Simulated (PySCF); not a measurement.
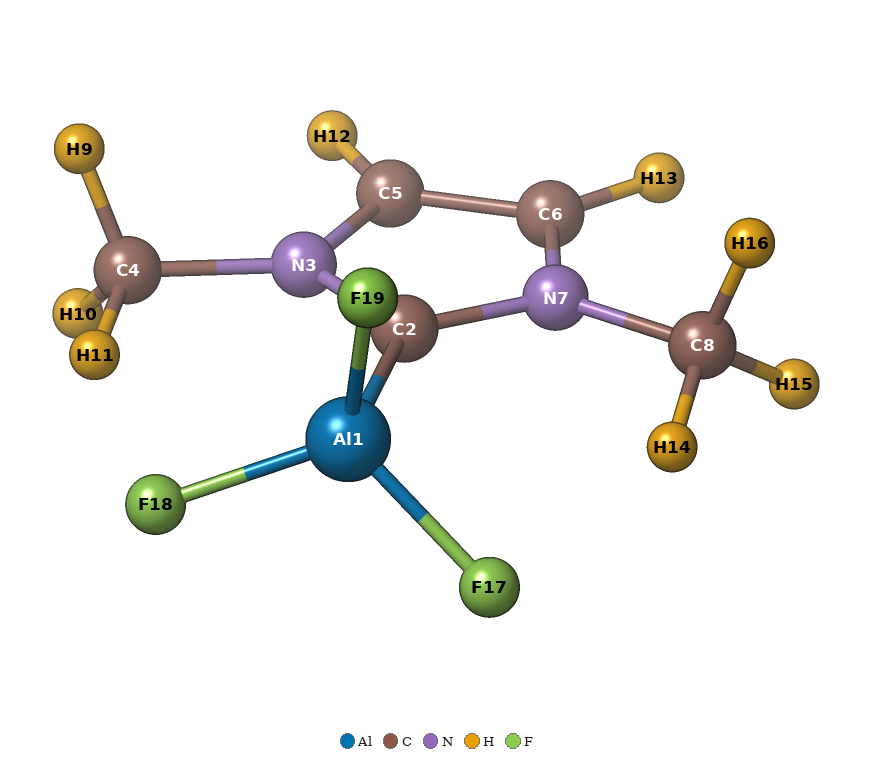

Depth is shown by fading: the farther an atom, the more it takes the colour of the background. The geometry was computed by an optimisation with PBE0-D3(BJ)/def2-SVP. No frequency run is at hand to confirm it as a minimum.

> How is the 5-membered ring C2–N3–C5–C6–N7 puckered?

It is planar. The Cremer–Pople amplitude Q is 0.00 Å.

> Give the torsion angles round the ring, beginning with the bond from its second to its third atom.

0°, 0°, 0°, 0°, 0°.

Cost: the PBE0-D3(BJ)/def2-SVP geometry optimisation behind this (19 atoms in its input) took 4.7 min on 2 threads of Intel Xeon 6975P-C, with a peak memory of 1 GiB. The host was shared with other jobs.
